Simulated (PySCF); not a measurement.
# C₆H₆Cl₂: runs on many settings, part 2 of 2

PySCF 2.14.0. Atoms count from 0. The steps go on from the part before.

## 5. Excited states and response: KT3/def2-SVP

Job settings and geometry (Å):

```
{"job": {"kind": "uv", "xc": "KT3", "basis": "def2-SVP", "nstates": 6, "ntriplets": 2, "tda": false, "scf": {"guess": "sap", "conv": 1e-08}}, "charge": 0, "multiplicity": 1}
Cl    -2.858368    -0.498281    -1.154975
C     -1.287488    -0.071978    -0.586287
C     -0.944305     1.197670    -0.361730
C      0.395308     1.513489     0.087292
C      1.191968     0.542000     0.536439
Cl     2.780991     0.871352     1.118425
C      0.722788    -0.878449     0.646902
C     -0.302970    -1.194882    -0.443591
H     -1.637688     2.008085    -0.516698
H      0.716602     2.541669     0.057523
H      0.270402    -1.011672     1.636219
H      1.566253    -1.564826     0.574937
H      0.204137    -1.328115    -1.406075
H     -0.818309    -2.126534    -0.210546
```

With the program's defaults for keys left out, this is: TDDFT KT3/def2-SVP, vertical, gas phase, core orbitals frozen in the response.

Log:

```text
final grid: 122976 points
cycle   1  E = -1021.8948859814  dE =  1.211e+02  |g| = 1.207e+01  |ddm| = 4.391e+01
cycle   2  E = -824.3204292030  dE =  1.976e+02  |g| = 1.775e+01  |ddm| = 1.211e+02
cycle   3  E = -1120.8804373444  dE = -2.966e+02  |g| = 8.112e+00  |ddm| = 1.153e+02
cycle   4  E = -1122.0879614811  dE = -1.208e+00  |g| = 7.943e+00  |ddm| = 1.055e+02
cycle   5  E = -1135.9087697776  dE = -1.382e+01  |g| = 6.606e+00  |ddm| = 1.079e+02
cycle   6  E = -1158.0852795320  dE = -2.218e+01  |g| = 3.922e+00  |ddm| = 2.707e+01
cycle   7  E = -1160.1447966918  dE = -2.060e+00  |g| = 2.554e+00  |ddm| = 8.380e+00
cycle   8  E = -1161.5590937997  dE = -1.414e+00  |g| = 1.518e+00  |ddm| = 4.222e+00
cycle   9  E = -1161.5046550130  dE =  5.444e-02  |g| = 1.489e+00  |ddm| = 2.781e+00
cycle  10  E = -1162.1094319363  dE = -6.048e-01  |g| = 4.216e-01  |ddm| = 1.631e+00
cycle  11  E = -1162.1620417955  dE = -5.261e-02  |g| = 1.123e-01  |ddm| = 9.844e-01
cycle  12  E = -1162.1652555885  dE = -3.214e-03  |g| = 2.663e-02  |ddm| = 2.183e-01
cycle  13  E = -1162.1653963721  dE = -1.408e-04  |g| = 1.423e-02  |ddm| = 6.159e-02
cycle  14  E = -1162.1654456595  dE = -4.929e-05  |g| = 6.527e-03  |ddm| = 2.554e-02
cycle  15  E = -1162.1654573933  dE = -1.173e-05  |g| = 1.675e-03  |ddm| = 1.039e-02
cycle  16  E = -1162.1654581491  dE = -7.557e-07  |g| = 2.570e-04  |ddm| = 2.828e-03
cycle  17  E = -1162.1654581639  dE = -1.478e-08  |g| = 1.512e-04  |ddm| = 5.819e-04
cycle  18  E = -1162.1654581702  dE = -6.309e-09  |g| = 1.764e-05  |ddm| = 2.338e-04
converged SCF energy = -1162.1654581702

Static polarisability (au): isotropic 83.895, principal 47.093 78.068 126.525

Singlet excitations
state   eV       nm        f      main configurations
  1   4.1868    296.1   0.22870   H->L 0.97
  2   5.3020    233.8   0.00037   H->L+1 0.97
  3   5.4180    228.8   0.00285   H-2->L 1.00
  4   5.5856    222.0   0.00017   H-1->L 0.46, H-3->L 0.28, H->L+2 0.26
  5   5.6229    220.5   0.00020   H-3->L 0.72, H->L+2 0.15, H-1->L 0.13
  6   5.9752    207.5   0.00028   H->L+3 0.99

Triplet excitations (Tamm-Dancoff, eV): 2.5702 4.7182
```

Wall time 31 s (1 thread of AMD EPYC 7B13, shared host); peak memory 0.61 GiB.

Key values: HOMO -5.17 eV, LUMO -1.96 eV; lowest singlet 4.19 eV.

## 6. NMR shieldings: PBE0/ANO-RCC-VDZP in methanol

Settings changed since step 5:

```diff
@@ -1,2 +1,2 @@
-{"job": {"kind": "uv", "xc": "KT3", "basis": "def2-SVP", "nstates": 6, "ntriplets": 2, "tda": false, "scf": {"guess": "sap", "conv": 1e-08}}, "charge": 0, "multiplicity": 1}
+{"job": {"kind": "nmr", "xc": "PBE0", "basis": "ANO-RCC-VDZP", "solvent": "methanol", "pop": true}, "charge": 0, "multiplicity": 1}
 Cl    -2.858368    -0.498281    -1.154975
```

Level: GIAO PBE0/ANO-RCC-VDZP NMR shielding, non-relativistic, IEF-PCM methanol.

Log:

```text
coarse grid: 13488 points
cycle   1  E = -1151.3490366352  dE =  1.326e+00  |g| = 3.605e-01  |ddm| = 5.385e+00
cycle   2  E = -1151.3347173386  dE =  1.432e-02  |g| = 4.484e-01  |ddm| = 7.568e-01
cycle   3  E = -1151.3819419972  dE = -4.722e-02  |g| = 8.470e-02  |ddm| = 4.755e-01
cycle   4  E = -1151.3837274023  dE = -1.785e-03  |g| = 2.504e-02  |ddm| = 1.102e-01
cycle   5  E = -1151.3838793597  dE = -1.520e-04  |g| = 7.057e-03  |ddm| = 2.884e-02
cycle   6  E = -1151.3838923758  dE = -1.302e-05  |g| = 1.288e-03  |ddm| = 8.312e-03
cycle   7  E = -1151.3838928004  dE = -4.246e-07  |g| = 3.509e-04  |ddm| = 1.588e-03
final grid: 122976 points
cycle   8  E = -1151.3868628582  dE = -3.702e-05  |g| = 6.160e-03  |ddm| = 3.818e-02
cycle   9  E = -1151.3868608148  dE =  2.043e-06  |g| = 6.857e-03  |ddm| = 1.349e-02
cycle  10  E = -1151.3868733666  dE = -1.255e-05  |g| = 9.447e-04  |ddm| = 7.497e-03
cycle  11  E = -1151.3868735929  dE = -2.263e-07  |g| = 2.335e-04  |ddm| = 1.105e-03
cycle  12  E = -1151.3868736038  dE = -1.096e-08  |g| = 9.183e-05  |ddm| = 2.895e-04
cycle  13  E = -1151.3868736059  dE = -2.121e-09  |g| = 1.972e-05  |ddm| = 1.100e-04
cycle  14  E = -1151.3868736060  dE = -9.913e-11  |g| = 5.645e-06  |ddm| = 2.551e-05
converged SCF energy = -1151.3868736060

GIAO shielding tensors (ppm)
atom      isotropic    diamagn.    paramagn.     s11        s22        s33       span
  0 Cl     767.814    1157.502    -389.688    611.671    653.997   1037.774    426.103
  1 C       50.099     249.339    -199.240    -38.147     72.817    115.627    153.774
  2 C       65.165     249.053    -183.887    -36.769     78.406    153.860    190.630
  3 C       65.179     249.044    -183.865    -36.714     78.384    153.868    190.582
  4 C       50.093     249.340    -199.247    -38.187     72.818    115.648    153.836
  5 Cl     767.990    1157.508    -389.518    611.834    654.319   1037.817    425.982
  6 C      155.500     242.062     -86.562    138.738    153.157    174.607     35.869
  7 C      155.488     242.062     -86.574    138.768    153.115    174.581     35.813
  8 H       25.279      30.812      -5.533     22.862     23.804     29.171      6.309
  9 H       25.283      30.818      -5.535     22.866     23.810     29.174      6.308
 10 H       28.713      30.184      -1.471     24.298     28.526     33.314      9.016
 11 H       29.321      29.669      -0.347     24.265     30.054     33.644      9.379
 12 H       28.709      30.176      -1.467     24.297     28.518     33.312      9.015
 13 H       29.320      29.667      -0.347     24.263     30.054     33.642      9.379
```

Run time: 39 s. Hardware: 1 thread of AMD EPYC 7B13, shared host; peak memory 0.84 GiB.

No reference compound was run at this level, so shieldings alone are listed. Atoms listed in one row are averaged.

```csv
atoms,environment,σ (ppm)
"C1, C4",fully substituted alkene carbon bonded to Cl,50.1
"C2, C3",alkene CH,65.2
"C6, C7",allylic sp3 CH2,155.5
"H8, H9",hydrogen on an alkene CH,25.28
"H10, H11, H12, H13",hydrogen on an allylic sp3 CH2,29.02
"Cl0, Cl5",chlorine bonded to C,768
```

The run also stored atomic charges by several schemes (e):

```csv
atoms,Mulliken,IAO,Hirshfeld,ESP fit
"Cl0, Cl5",-0.16,-0.04,-0.05,-0.10
"C1, C4",0.04,-0.01,0.03,-0.14
"C2, C3",0.11,-0.18,-0.07,-0.08
"C6, C7",0.17,-0.27,-0.08,0.09
```

ESP fit charges:

Cl0 -0.10; C1 -0.14; C2 -0.09; C3 -0.08; C4 -0.14; Cl5 -0.10; C6 0.09; C7 0.09; H8 0.14; H9 0.14; H10 0.06; H11 0.03; H12 0.06; H13 0.03

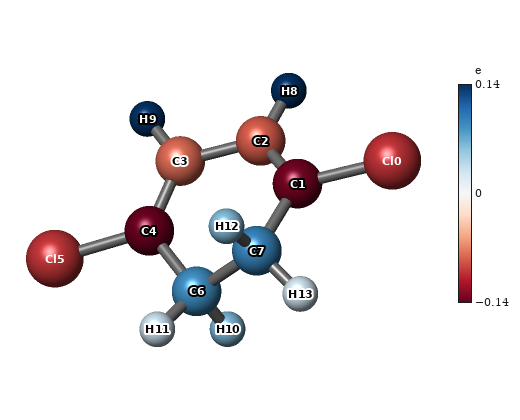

ESP fit charges, as colours on the atoms.

Mayer bond orders: Cl0–C1 1.06, C1–C2 1.72, C2–C3 1.10, C3–C4 1.72, C4–Cl5 1.06, C4–C6 1.01, C6–C7 0.99, C7–C1 1.01.

Ring of atoms C1, C2, C3, C4, C6, C7: NICS(0) 0.0, NICS(1) -0.8, NICS(1)zz 4.7 ppm (means of both faces). The ring holds saturated atoms, so no π current runs round it: these values come from its σ bonds, any local π bonds and neighbouring rings, and say nothing of aromaticity.

## 7. Run by run: electronic excitations

Excitations and ground-state properties, with basis size and wall time:

```csv
run,lowest singlet (eV),brightest (eV),f,gap (eV),α (Å³),μ (D),functions,time
HCTH407/pcSseg-1,4.52,4.52,0.380,3.19,12.90,0.50,180,39 s
wB97X/def2-SVPD in methanol,4.57,4.57,0.316,9.30,19.88,0.60,222,72 s
KT3/def2-SVP,4.19,4.19,0.229,3.21,12.43,0.49,150,31 s
```

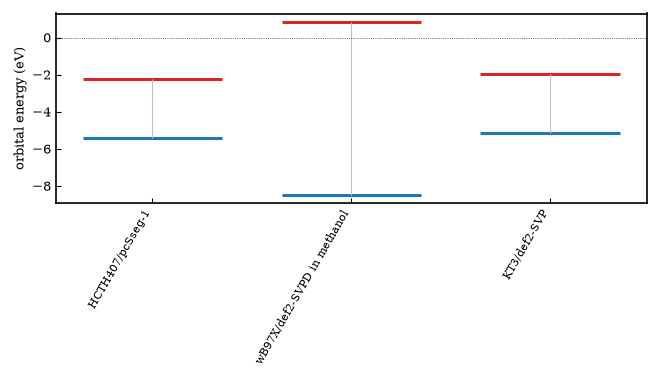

HOMO (blue) and LUMO (red) run by run.

## 8. Summary of results

What follows sums up all 2 parts.

| quantity | value |
| --- | --- |
| lowest singlet (HCTH407/pcSseg-1) | 4.52 eV (274 nm), f = 0.380 |
| lowest triplet | 2.60 eV |
| potential on the surface of density 0.002 e/bohr³, 1st and 99th percentile | -0.43 V and 0.92 V |
| shieldings of C, H, Cl (PBE0/ANO-RCC-VDZP, methanol, a mean where the table joins atoms) | C1 50.1, C2 65.2, C6 155.5, H8 25.3, H10 29.0, Cl0 767.9 ppm |
| range of the lowest singlet | 4.19 to 4.57 eV |
| property runs in this session | 5, of which 1 failed and 0 gave unsound results |

What this shows: Single values in the summary come from the first sound run of each kind (HCTH407/pcSseg-1; PBE0/ANO-RCC-VDZP), which need not be the best level. The first singlet state (HOMO→LUMO 0.92) lies at 4.52 eV and is bright. The lowest triplet lies 1.92 eV below the lowest singlet. By nearest atom (HCTH407/pcSseg-1), the HOMO sits on C1, C4 about 19 % each; C2, C3 about 13 % each and the LUMO on C1, C4 about 24 % each; C2, C3 about 12 % each. At PBE0/ANO-RCC-VDZP: Shielding is most anisotropic at Cl0, Cl5 (span 426 ppm, paramagnetic term -390 ppm). The lowest singlet runs from 4.19 eV (KT3/def2-SVP) to 4.57 eV (wB97X/def2-SVPD in methanol), while the orbital gap spans 3.19 to 9.30 eV. Some runs use the Tamm-Dancoff approximation and others full TDDFT, which shifts states apart from functional and basis. The lowest state need not be the same one in every run. The runs solved for a few states only, so the brightest column depends on that window.
